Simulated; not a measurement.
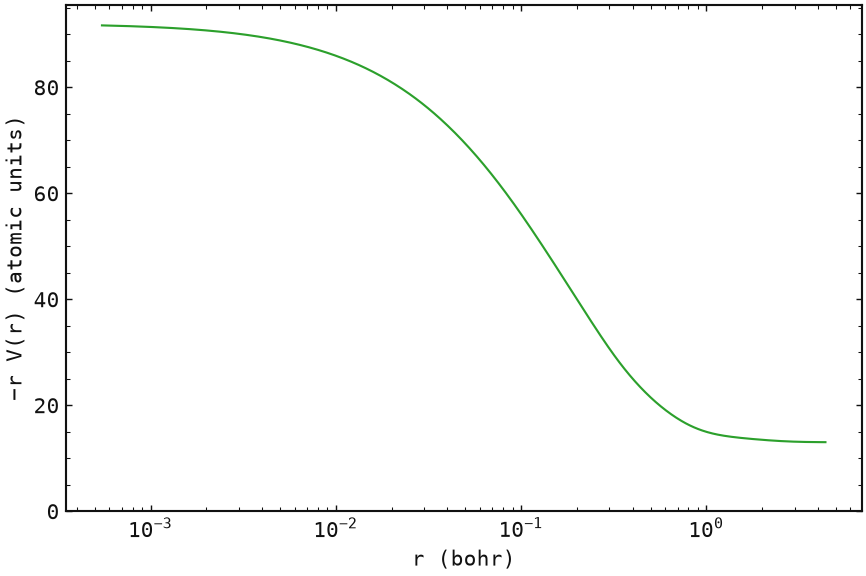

System: the U¹³⁺ ion, configuration [Xe] 4f14 5d10 6s1 (high spin). The calculation used the in-house radial solver at this level: scalar-relativistic Kohn-Sham, LDA (Slater exchange, VWN5 correlation), spin-polarised, spherical densities, finite nucleus.

The plot shows the screened charge −r V(r) of the Kohn-Sham potential of spin up.

Question: What does the plot show?

Answer: Close to the nucleus it reaches 91.7, near the nuclear charge 92; inside the finite nucleus, left of the plot, it would fall to zero. It falls through 52.5, midway between the nuclear and the ionic charge, at r = 0.12 bohr, and stands at 13.01 at the end of the plot (r = 4.4 bohr); the net charge is +13. The exact potential would level off one unit above the net charge.

Time and hardware: the run behind this took 13 s of wall time on one thread (processor not recorded).
